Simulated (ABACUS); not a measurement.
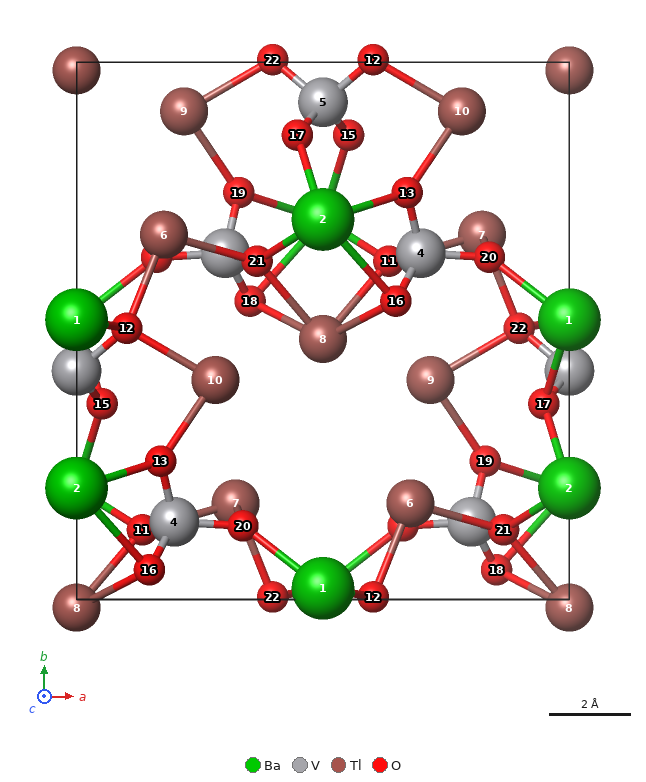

Figure 1. The structure as given in the input (ball-and-stick view of the cell 2 times as large as that of the calculation, set on its symmetry axes, along the c axis; atoms are numbered from 1 in the order of the input). An atom can appear more than once, as a periodic image.

## Band-structure run, with input and output: Ba₂Tl₅V₃O₁₂ (part 1 of 3)

- system: Ba₂Tl₅V₃O₁₂ (C2, 22 atoms in the cell)
- method: Kohn-Sham DFT of a periodic cell, PBE, SPMS ONCV 1.0 PBE, spin-polarised (ABACUS 3.10.1)

The structure was built on a prototype by a generator; it need not be a known phase. It belongs to a series of runs on one base structure; here: bands on the converged density.

Input file:
```
INPUT_PARAMETERS
suffix              Ba2Tl5V3O12
calculation         nscf
basis_type          lcao
pseudo_dir          ./
orbital_dir         ./
symmetry            -1
dft_functional      pbe
ecutwfc             100.0
pseudo_rcut         7
nspin               2
nbands              127
ks_solver           genelpa
smearing_method     fd
smearing_sigma      0.00367493
scf_thr             1e-07
scf_nmax            100
mixing_type         broyden
mixing_beta         0.4
init_chg            file
out_band            1
```

File STRU:
```
ATOMIC_SPECIES
Ba 137.3270 56_Ba_10_2.8_2.8_pbe_n_v1.0.upf
V 50.9415 23_V_13_1.6_1.9_pbe_n_v1.0.upf
Tl 204.3800 81_Tl_13_3.0_3.2_pbe_n_v1.0.upf
O 15.9990 08_O_6_1.2_1.4_pbe_n_v1.0.upf

NUMERICAL_ORBITAL
Ba_confined-atom_9au_3s2p2d.orb
V_confined-atom_7au_3s2p2d1f.orb
Tl_confined-atom_8au_2s2p2d.orb
O_confined-atom_6au_2s2p1d.orb

LATTICE_CONSTANT
1.8897261246

LATTICE_VECTORS
6.4899100000 -6.6769200000 -0.0476500000
6.4899100000 6.6769200000 -0.0476500000
-1.9673900000 0.0000000000 5.7522000000

ATOMIC_POSITIONS
Cartesian

Ba
0.0
2
6.4899100000 0.2781604872 -0.0476500000 1 1 1 mag 0
6.4899100000 -3.9078677376 -0.0476500000 1 1 1 mag 0

V
0.0
3
9.8969530144 1.9303643412 1.4039461965 1 1 1 mag 2
1.1154769856 1.9303643412 4.2529538035 1 1 1 mag 2
5.5062150000 -0.9937927728 2.8284500000 1 1 1 mag 2

Tl
0.0
5
7.5377527310 2.3899367448 3.6010983760 1 1 1 mag 0
3.4746772690 2.3899367448 2.0558016240 1 1 1 mag 0
5.5062150000 6.4755440928 2.8284500000 1 1 1 mag 0
2.4015606043 -1.2210083604 1.2384766875 1 1 1 mag 0
8.6108693957 -1.2210083604 4.4184233125 1 1 1 mag 0

O
0.0
12
0.8627175340 1.7316592020 2.5340568525 1 1 1 mag 0
6.4814860711 0.0638981244 3.8372163145 1 1 1 mag 0
7.0413084358 -3.2391741996 4.8044505655 1 1 1 mag 0
8.1926035723 1.8299434644 1.1214818245 1 1 1 mag 0
6.5475764370 -1.8119825496 1.7510570910 1 1 1 mag 0
0.1757444758 0.7388011980 5.0824180465 1 1 1 mag 0
4.4648535630 -1.8119825496 3.9058429090 1 1 1 mag 0
10.8366855242 0.7388011980 0.5744819535 1 1 1 mag 0
3.9711215642 -3.2391741996 0.8524494345 1 1 1 mag 0
2.8198264277 1.8299434644 4.5354181755 1 1 1 mag 0
10.1497124660 1.7316592020 3.1228431475 1 1 1 mag 0
4.5309439289 0.0638981244 1.8196836855 1 1 1 mag 0
```

File KPT:
```
K_POINTS
14
Line
0.00000000 0.00000000 0.00000000 6 // G
-0.48620464 -0.48620464 -0.42686234 6 // Y
-0.25744653 -0.25744653 -0.57510349 6 // F
-0.71496275 -0.71496275 0.72137881 6 // H
0.00000000 0.00000000 0.50000000 6 // Z
-0.50000000 0.50000000 0.50000000 6 // I
-0.74255347 0.25744653 0.57510349 1 // F1
-0.28503725 0.71496275 -0.72137881 6 // H1
-0.51379536 0.48620464 -0.57313766 6 // Y1
-0.50000000 0.50000000 0.00000000 6 // X
0.00000000 0.00000000 0.00000000 6 // G
-0.50000000 0.00000000 -0.50000000 1 // N
-0.50000000 0.00000000 0.00000000 6 // M
0.00000000 0.00000000 0.00000000 1 // G
```

Machine: 8 threads of Intel Xeon (Sapphire Rapids), 32 GiB of memory available, shared host.

Run as:
```bash
OMP_NUM_THREADS=1 mpirun -np 8 abacus > log
```

The program's output:
```
ABACUS v3.10.1

               Atomic-orbital Based Ab-initio Computation at UStc

 ------------------------------------------------------------------------------------

 READING GENERAL INFORMATION
                           global_out_dir = OUT.Ba2Tl5V3O12/
                           global_in_card = INPUT
                               pseudo_dir = ./
                              orbital_dir = ./
                                    DSIZE = 8
                                    GSIZE = 1

 READING UNITCELL INFORMATION
                                    ntype = 4
                  lattice constant (Bohr) = 1.88973
              lattice constant (Angstrom) = 1

 READING ATOM TYPE 1
                               atom label = Ba
                      L=0, number of zeta = 3
                      L=1, number of zeta = 2
                      L=2, number of zeta = 2
             number of atom for this type = 2
               magnetization of element 1 = 0

 READING ATOM TYPE 2
                               atom label = V
                      L=0, number of zeta = 3
                      L=1, number of zeta = 2
                      L=2, number of zeta = 2
                      L=3, number of zeta = 1
             number of atom for this type = 3
               magnetization of element 2 = 2

 READING ATOM TYPE 3
                               atom label = Tl
                      L=0, number of zeta = 2
                      L=1, number of zeta = 2
                      L=2, number of zeta = 2
             number of atom for this type = 5
               magnetization of element 3 = 0

 READING ATOM TYPE 4
                               atom label = O
                      L=0, number of zeta = 2
                      L=1, number of zeta = 2
                      L=2, number of zeta = 1
             number of atom for this type = 12
               magnetization of element 4 = 0

                        TOTAL ATOM NUMBER = 22
CARTESIAN COORDINATES ( UNIT =       1.889726124600 Bohr ).
    atom                   x                   y                   z     mag                  vx                  vy                  vz
tauc_Ba1            6.4899100000        0.2781604872       -0.0476500000  0.0000        0.0000000000        0.0000000000        0.0000000000
tauc_Ba2            6.4899100000       -3.9078677376       -0.0476500000  0.0000        0.0000000000        0.0000000000        0.0000000000
tauc_V1            9.8969530144        1.9303643412        1.4039461965  2.0000        0.0000000000        0.0000000000        0.0000000000
tauc_V2            1.1154769856        1.9303643412        4.2529538035  2.0000        0.0000000000        0.0000000000        0.0000000000
tauc_V3            5.5062150000       -0.9937927728        2.8284500000  2.0000        0.0000000000        0.0000000000        0.0000000000
tauc_Tl1            7.5377527310        2.3899367448        3.6010983760  0.0000        0.0000000000        0.0000000000        0.0000000000
tauc_Tl2            3.4746772690        2.3899367448        2.0558016240  0.0000        0.0000000000        0.0000000000        0.0000000000
tauc_Tl3            5.5062150000        6.4755440928        2.8284500000  0.0000        0.0000000000        0.0000000000        0.0000000000
tauc_Tl4            2.4015606043       -1.2210083604        1.2384766875  0.0000        0.0000000000        0.0000000000        0.0000000000
tauc_Tl5            8.6108693957       -1.2210083604        4.4184233125  0.0000        0.0000000000        0.0000000000        0.0000000000
tauc_O1            0.8627175340        1.7316592020        2.5340568525  0.0000        0.0000000000        0.0000000000        0.0000000000
tauc_O2            6.4814860711        0.0638981244        3.8372163145  0.0000        0.0000000000        0.0000000000        0.0000000000
tauc_O3            7.0413084358       -3.2391741996        4.8044505655  0.0000        0.0000000000        0.0000000000        0.0000000000
tauc_O4            8.1926035723        1.8299434644        1.1214818245  0.0000        0.0000000000        0.0000000000        0.0000000000
tauc_O5            6.5475764370       -1.8119825496        1.7510570910  0.0000        0.0000000000        0.0000000000        0.0000000000
tauc_O6            0.1757444758        0.7388011980        5.0824180465  0.0000        0.0000000000        0.0000000000        0.0000000000
tauc_O7            4.4648535630       -1.8119825496        3.9058429090  0.0000        0.0000000000        0.0000000000        0.0000000000
tauc_O8           10.8366855242        0.7388011980        0.5744819535  0.0000        0.0000000000        0.0000000000        0.0000000000
tauc_O9            3.9711215642       -3.2391741996        0.8524494345  0.0000        0.0000000000        0.0000000000        0.0000000000
tauc_O10           2.8198264277        1.8299434644        4.5354181755  0.0000        0.0000000000        0.0000000000        0.0000000000
tauc_O11          10.1497124660        1.7316592020        3.1228431475  0.0000        0.0000000000        0.0000000000        0.0000000000
tauc_O12           4.5309439289        0.0638981244        1.8196836855  0.0000        0.0000000000        0.0000000000        0.0000000000

                          Volume (Bohr^3) = 3355.7
                             Volume (A^3) = 497.263

 Lattice vectors: (Cartesian coordinate: in unit of a_0)
             +6.48991            -6.67692            -0.04765
             +6.48991            +6.67692            -0.04765
             -1.96739                  +0             +5.7522
 Reciprocal vectors: (Cartesian coordinate: in unit of 2 pi/a_0)
           +0.0772366          -0.0748848          +0.0264168
           +0.0772366          +0.0748848          +0.0264168
          +0.00127962                  -0           +0.174284
 The esolver type has been set to : ksdft_lcao

                PAO radial cut off (Bohr) = 7

 Read in pseudopotential file is 56_Ba_10_2.8_2.8_pbe_n_v1.0.upf
                     pseudopotential type = NC
          exchange-correlation functional = PBE
                 nonlocal core correction = 1
                        valence electrons = 10
                                     lmax = 3
                           number of zeta = 3
                     number of projectors = 8
                           L of projector = 0
                           L of projector = 0
                           L of projector = 1
                           L of projector = 1
                           L of projector = 2
                           L of projector = 2
                           L of projector = 3
                           L of projector = 3
                PAO radial cut off (Bohr) = 7

 Read in pseudopotential file is 23_V_13_1.6_1.9_pbe_n_v1.0.upf
                     pseudopotential type = NC
          exchange-correlation functional = PBE
                 nonlocal core correction = 1
                        valence electrons = 13
                                     lmax = 2
                           number of zeta = 4
                     number of projectors = 6
                           L of projector = 0
                           L of projector = 0
                           L of projector = 1
                           L of projector = 1
                           L of projector = 2
                           L of projector = 2
                PAO radial cut off (Bohr) = 7

 Read in pseudopotential file is 81_Tl_13_3.0_3.2_pbe_n_v1.0.upf
                     pseudopotential type = NC
          exchange-correlation functional = PBE
                 nonlocal core correction = 1
                        valence electrons = 13
                                     lmax = 2
                           number of zeta = 3
                     number of projectors = 6
                           L of projector = 0
                           L of projector = 0
                           L of projector = 1
                           L of projector = 1
                           L of projector = 2
                           L of projector = 2
                PAO radial cut off (Bohr) = 7

 Read in pseudopotential file is 08_O_6_1.2_1.4_pbe_n_v1.0.upf
                     pseudopotential type = NC
          exchange-correlation functional = PBE
                 nonlocal core correction = 1
                        valence electrons = 6
                                     lmax = 2
                           number of zeta = 2
                     number of projectors = 5
                           L of projector = 0
                           L of projector = 0
                           L of projector = 1
                           L of projector = 1
                           L of projector = 2
     initial pseudo atomic orbital number = 133
 The readin total magnetization is 6

 SETUP THE ELECTRONS NUMBER
            electron number of element Ba = 10
      total electron number of element Ba = 20
             electron number of element V = 13
       total electron number of element V = 39
            electron number of element Tl = 13
      total electron number of element Tl = 65
             electron number of element O = 6
       total electron number of element O = 72
            AUTOSET number of electrons:  = 196
                           occupied bands = 98
                                   NLOCAL = 362
                                   NBANDS = 127
                                   NBANDS = 127
                                   NLOCAL = 362

%%%%%%%%%%%%%%%%%%%%%%%%%%%%%%%%%%%%%%%%%%%%%%%%%%%%%%%%%%%%%%%%%%%%%%%%%%%%%%%%%%%%%%%%%%%%%%%%%%%%%%%%%%
 Warning: the number of valence electrons in pseudopotential > 2 for Ba: [Xe] 6s2
 Warning: the number of valence electrons in pseudopotential > 5 for V: [Ar] 3d3 4s2
 Warning: the number of valence electrons in pseudopotential > 3 for Tl: [Xe] 4f14 5d10 6s2 6p1
 Pseudopotentials with additional electrons can yield (more) accurate outcomes, but may be less efficient.
 If you're confident that your chosen pseudopotential is appropriate, you can safely ignore this warning.
%%%%%%%%%%%%%%%%%%%%%%%%%%%%%%%%%%%%%%%%%%%%%%%%%%%%%%%%%%%%%%%%%%%%%%%%%%%%%%%%%%%%%%%%%%%%%%%%%%%%%%%%%%

 SETUP THE PLANE WAVE BASIS
 energy cutoff for charge/potential (unit:Ry) = 400
            fft grid for charge/potential = [ 120, 120, 75 ]
                        fft grid division = [ 5, 5, 5 ]
        big fft grid for charge/potential = [ 24, 24, 15 ]
                                     nbxx = 1152
                                     nrxx = 144000

 SETUP PLANE WAVES FOR CHARGE/POTENTIAL
                    number of plane waves = 453435
                         number of sticks = 9847

 PARALLEL PW FOR CHARGE/POTENTIAL
     PROC   COLUMNS(POT)             PW
        1           1231          56680
        2           1231          56680
        3           1231          56680
        4           1230          56679
        5           1231          56679
        6           1231          56679
        7           1231          56679
        8           1231          56679
 --------------- sum -------------------
        8           9847         453435
                            number of |g| = 47479
                                  max |g| = 36.1819
                                  min |g| = 0.0122711

----------- Double Check Mixing Parameters Begin ------------
mixing_type: broyden
mixing_beta: 0.4
mixing_gg0: 1
mixing_gg0_min: 0.1
mixing_beta_mag: 1.6
mixing_gg0_mag: 0
mixing_ndim: 8
----------- Double Check Mixing Parameters End ------------

 SETUP K-POINTS
                                    nspin = 2
                                   nkstot = 69
K-POINTS DIRECT COORDINATES
 KPOINTS    DIRECT_X    DIRECT_Y    DIRECT_Z  WEIGHT
       1  0.00000000  0.00000000  0.00000000  1.0000
       2 -0.08103411 -0.08103411 -0.07114372  1.0000
       3 -0.16206821 -0.16206821 -0.14228745  1.0000
       4 -0.24310232 -0.24310232 -0.21343117  1.0000
       5 -0.32413643 -0.32413643 -0.28457489  1.0000
       6 -0.40517053 -0.40517053 -0.35571862  1.0000
       7 -0.48620464 -0.48620464 -0.42686234  1.0000
       8 -0.44807829 -0.44807829 -0.45156920  1.0000
       9 -0.40995194 -0.40995194 -0.47627606  1.0000
      10 -0.37182559 -0.37182559 -0.50098292  1.0000
      11 -0.33369923 -0.33369923 -0.52568977  1.0000
      12 -0.29557288 -0.29557288 -0.55039663  1.0000
      13 -0.25744653 -0.25744653 -0.57510349  1.0000
      14 -0.33369923 -0.33369923 -0.35902311  1.0000
      15 -0.40995194 -0.40995194 -0.14294272  1.0000
      16 -0.48620464 -0.48620464  0.07313766  1.0000
      17 -0.56245734 -0.56245734  0.28921804  1.0000
      18 -0.63871005 -0.63871005  0.50529843  1.0000
      19 -0.71496275 -0.71496275  0.72137881  1.0000
      20 -0.59580229 -0.59580229  0.68448234  1.0000
      21 -0.47664183 -0.47664183  0.64758587  1.0000
      22 -0.35748137 -0.35748137  0.61068941  1.0000
      23 -0.23832092 -0.23832092  0.57379294  1.0000
      24 -0.11916046 -0.11916046  0.53689647  1.0000
      25  0.00000000  0.00000000  0.50000000  1.0000
      26 -0.08333333  0.08333333  0.50000000  1.0000
      27 -0.16666667  0.16666667  0.50000000  1.0000
      28 -0.25000000  0.25000000  0.50000000  1.0000
      29 -0.33333333  0.33333333  0.50000000  1.0000
      30 -0.41666667  0.41666667  0.50000000  1.0000
[... 39 further k points ...]

           k-point number in this process = 69
       minimum distributed K point number = 69
                             nks(nspin=2) = 138
                          nkstot(nspin=2) = 138

[... K-POINTS CARTESIAN COORDINATES: 138 rows ...]

[... K-POINTS DIRECT COORDINATES: 138 rows ...]

 SETUP PLANE WAVES FOR WAVE FUNCTIONS
     energy cutoff for wavefunc (unit:Ry) = 100
              fft grid for wave functions = [ 120, 120, 75 ]
                    number of plane waves = 64931
                         number of sticks = 2699
```

Time and hardware: the ABACUS run behind this (22 atoms in its input, one SCF iteration) took 19 s (wall time) on 8 MPI ranks of Intel Xeon Platinum 8488C (Sapphire Rapids). The machine was shared with other jobs.
